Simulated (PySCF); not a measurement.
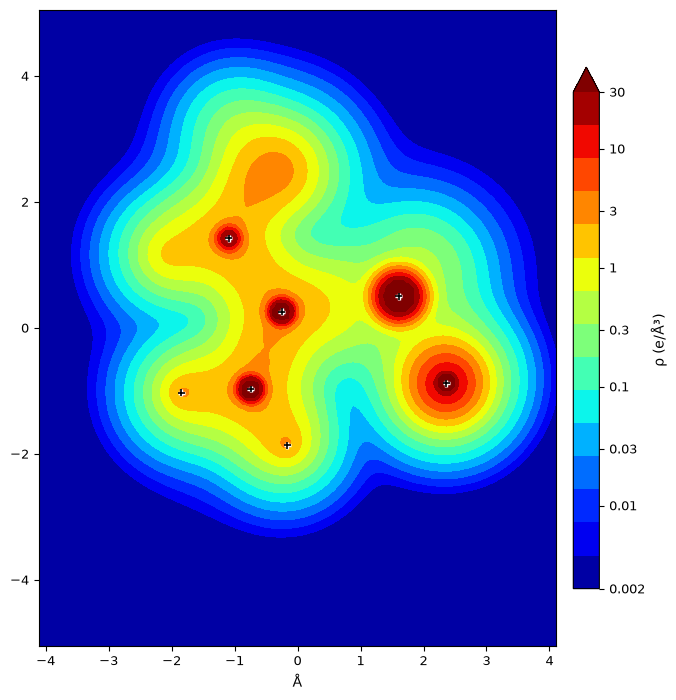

The total electron density on a plane through atoms (crosses mark nuclei in the plane).

Computed with PySCF 2.14.0, PBE0/def2-SVPD, SCF density, gas phase.

Candidates:
A. C₃H₆FNSi (SMILES [H]/N=C/C(=C)[SiH2]F)
B. C₃H₅Cl₂NSi (SMILES [H]/N=C\C(=C)[SiH](Cl)Cl)

Which system is this?

Candidate A: C₃H₆FNSi on the plane of atoms C1, C2 and Si5, which holds C, Si, F and H. C–C (1.32 Å): the density is about 2.3 e/Å³ at the midpoint. Si–F (1.57 Å): ρ at the midpoint is about 1.1 e/Å³.

Of two timed runs behind this (TDDFT PBE0/def2-SVPD; inputs of 12 atoms), the shorter needed 38 s of wall time and the longer 62 s, on one thread of Arm Neoverse N1. The hosts were shared with other jobs.
